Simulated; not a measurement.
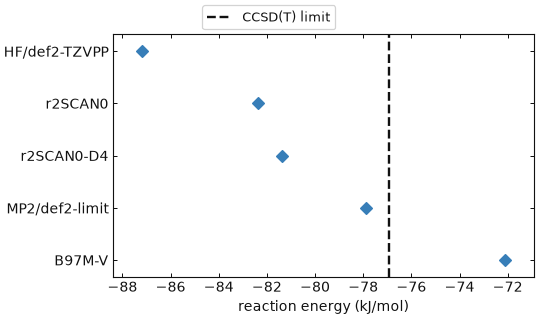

Electronic reaction energy of GaB₂SiH₅ ([GaH2][B]1B[SiH2]1) + H₂Se ([SeH2]) → GaH₃Se ([GaH2][SeH]) + B₂SiH₄ (B1B[SiH2]1) (SMILES in brackets) at several levels (functionals in def2-TZVPP unless a basis is named), isolated molecules at PBE0-D4 triple-zeta geometries, minima by their frequencies, no zero-point or thermal terms. The line is frozen-core CCSD(T) at the basis limit (MP2 extrapolated from triple and quadruple zeta, plus CCSD(T) less MP2 in a smaller set). No dispersion term is added to r2SCAN0.

**What range do the values span, the line included?**

From −87.2 kJ/mol (HF/def2-TZVPP) to −72.1 kJ/mol (B97M-V).

**Give the values.**

| level | kJ/mol | less CCSD(T) limit |
| --- | --- | --- |
| HF/def2-TZVPP | −87.2 | −10.3 |
| r2SCAN0 | −82.4 | −5.4 |
| r2SCAN0-D4 | −81.4 | −4.4 |
| MP2/def2-limit | −77.9 | −0.9 |
| B97M-V | −72.1 | 4.8 |
| CCSD(T) limit | −76.9 | 0.0 |

Caveats: no scalar relativity up to krypton; outer-core shells are correlated without core-valence functions, which makes the correlated values less sure.
